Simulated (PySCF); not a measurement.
# C2H11BOSSi (SMILES C[S+](C)[BH2-]O[SiH3]): what the fields show

```yaml
atoms:
  - { symbol: C, position_ang: [-1.9070, 0.8813, 0.5030] }
  - { symbol: S, position_ang: [-1.5058, -0.2225, -0.8609] }
  - { symbol: C, position_ang: [-1.2742, -1.7656, 0.0359] }
  - { symbol: B, position_ang: [0.4045, 0.2920, -1.2164] }
  - { symbol: O, position_ang: [1.0411, 0.2131, 0.0670] }
  - { symbol: Si, position_ang: [2.5961, 0.5776, 0.4789] }
  - { symbol: H, position_ang: [-1.0609, 0.8917, 1.2040] }
  - { symbol: H, position_ang: [-2.0423, 1.8814, 0.0708] }
  - { symbol: H, position_ang: [-2.8363, 0.5572, 0.9899] }
  - { symbol: H, position_ang: [-0.9949, -2.5238, -0.7073] }
  - { symbol: H, position_ang: [-2.2092, -2.0575, 0.5322] }
  - { symbol: H, position_ang: [-0.4541, -1.6316, 0.7549] }
  - { symbol: H, position_ang: [0.2579, 1.4153, -1.6899] }
  - { symbol: H, position_ang: [0.7218, -0.5612, -2.0399] }
  - { symbol: H, position_ang: [2.9296, 2.0064, 0.1784] }
  - { symbol: H, position_ang: [2.7373, 0.3501, 1.9487] }
  - { symbol: H, position_ang: [3.5816, -0.2922, -0.2386] }
```

Geometry: PBE0-D3(BJ)/def2-SVP.

Theory: PBE0/pcSseg-1, SCF density, gas phase, non-relativistic in PySCF 2.14.0.

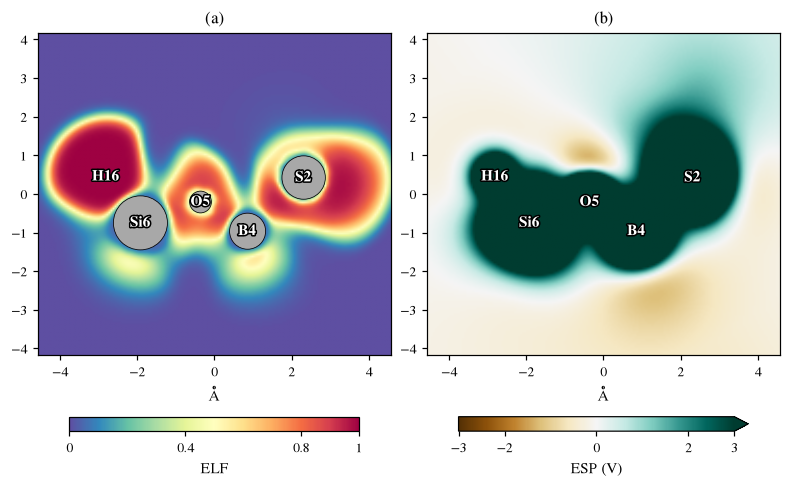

Figure 1. (a) ELF; (b) molecular electrostatic potential on the plane of atoms S2, B4 and O5. Grey discs cover the atomic cores in the ELF map.

Q: What do the fields say about this system?

A:
- Atoms in the plane: S, B, O, Si and H.
- B–O (1.43 Å): the ELF peaks at about 0.90 between the atoms, as expected for a polar covalent bond.
- Si–O (1.65 Å): the ELF peaks at about 0.85 between the atoms; a shared but strongly polarised pair.
- B–S (2.01 Å): the ELF peaks at about 0.95 between the atoms; localised, covalent bonding.
- Si–H (1.49 Å): the ELF climbs to about 1 towards the hydrogen, as it does in any bond to H.
- The ELF also peaks beside S2 and O5, away from the bonds: lone-pair regions.
- In this plane, outside the dense part of the molecule, the potential is most negative (−1.3 V) near O5.

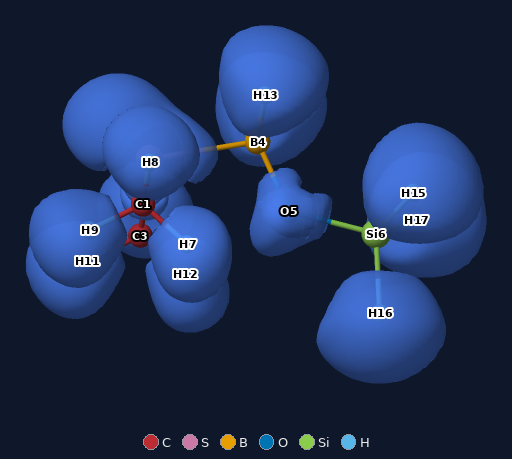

Figure 2. Isosurface of the ELF at 0.8 (blue), seen from one side. Core shells and regions of very low density are left out.

Q: Where are the electrons localised?

A: At this value the surface marks out two regions between bonded C–S atoms (shared pairs), eleven regions around hydrogen nuclei, one region on O in which the atom's valence shell and bonds are merged and one region on S in which the atom's valence shell and bonds are merged.

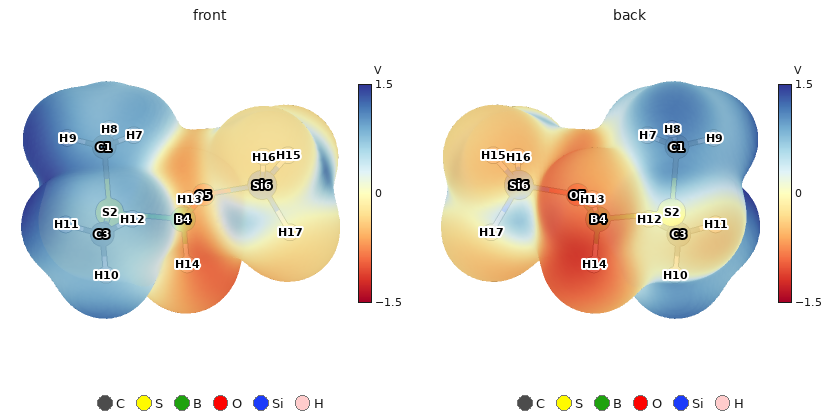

Figure 3. The electrostatic potential painted on the density surface at 0.002 e/bohr³, seen from the front and from behind; the colour scale runs from red (negative) to blue (positive).

Q: Where is the surface potential most negative and most positive?

A: The most negative region (about −1.1 V, or −25 kcal/mol for a unit charge) lies over H13, the most positive (about +1.4 V, or +32 kcal/mol for a unit charge) over S2, H9 and H11.

Q: What dipole moment does the calculation give?

A: Its dipole moment is 4.13 D.

The PBE0/pcSseg-1 NMR shielding run behind this (17 atoms in its input) took 1.8 min of wall time on one thread of Intel Xeon at 2.5 GHz, with a peak memory of 0.82 GiB. The host was shared with other jobs, which can slow a run.
